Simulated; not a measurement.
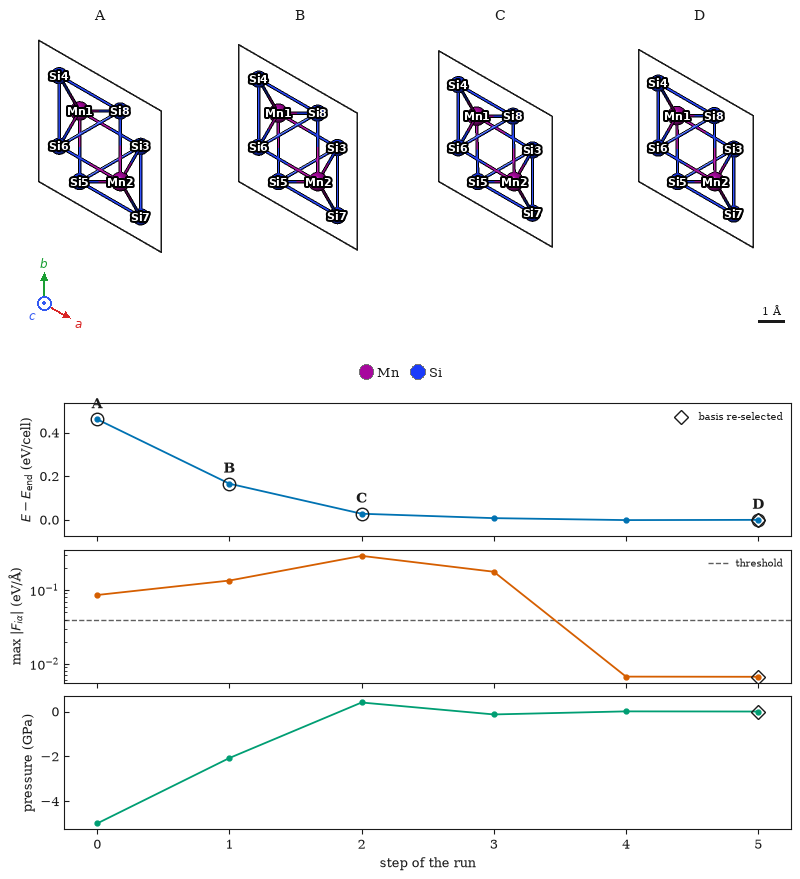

Frames of a relaxation of solid MnSi$_{3}$ (built on the Ni3Sn (D0_19)_194 type) (coarse preliminary run), marked on the history of the run. Style: ball-and-stick. Shown: the cell of the calculation, along the c axis.

Case: Ni3Sn (D0_19) type (P6_3/mmc, No. 194).

Level of theory: DFT PBE, scalar-relativistic, plane waves, PAW. (plane-wave cutoff 420 eV; k-point mesh 6 × 6 × 4; occupations gaussian; smearing width 0.1 eV; collinear spin; cell and atoms relaxed; force threshold 0.04 eV/Å; at most 70 steps)

What happens along the run?

Answer. The energy falls by 0.461 eV per cell of the calculation in 4 accepted moves (5 points after the start). The largest force component goes from 0.086 to 0.0067 eV/Å. The pressure goes from −4.99 to 0.00 GPa. The SCF was repeated once at an unchanged geometry on a basis and grid sized afresh for the cell, which shifted the energy by 1.1 meV per cell of the calculation at most. The largest moves relative to the cell, 0.024 Å, are those of Si3, Si4, Si5, Si6, Si7 and Si8. Si5 goes along [2 1 0]. Mn stays in place. The volume changes by −8.5 %, with a = b 5.522 → 5.160 Å (−6.6 %), c 4.432 → 4.646 Å (+4.8 %). Some distances before and after: Si3–Si5 2.756 → 2.532 Å, Mn1–Si3 2.761 → 2.580 Å, Si3–Si5 (another image) 2.767 → 2.627 Å, Mn1–Si4 2.728 → 2.745 Å. The space group stays P6_3/mmc (No. 194). From step 0 to 1: volume −4.9 %, energy −0.295 eV per cell of the calculation. From step 1 to 2: Si atoms move most (0.04 Å), volume −4.4 %, energy −0.138 eV per cell of the calculation. From step 2 to 5: Si atoms move most (0.02 Å), volume +0.7 %, energy −28.1 meV per cell of the calculation.

```csv
step,"E − E(0), meV/atom","largest force component, eV/Å","pressure, GPa","volume, Å³/atom",note
0,0.00,0.0859,-4.99,14.631,
1,-36.92,0.1347,-2.07,13.908,
2,-54.17,0.2905,0.40,13.293,
3,-56.69,0.1772,-0.13,13.416,
4,-57.81,0.0068,0.01,13.390,
5,-57.68,0.0067,0.00,13.390,"same geometry, new basis"
```

Cost: the PBE cell relaxation behind this (8 atoms in its input) needed 2.7 min on one thread of AMD EPYC 7R43 (Zen 3), with a peak memory of 0.52 GiB. Command: `dft run input.yaml --threads 1 --pin off --max-ram 2560MiB --backend cpu --events-out ev --progress --plain --runs-dir out`. The host was shared with other jobs. The program was a development build.
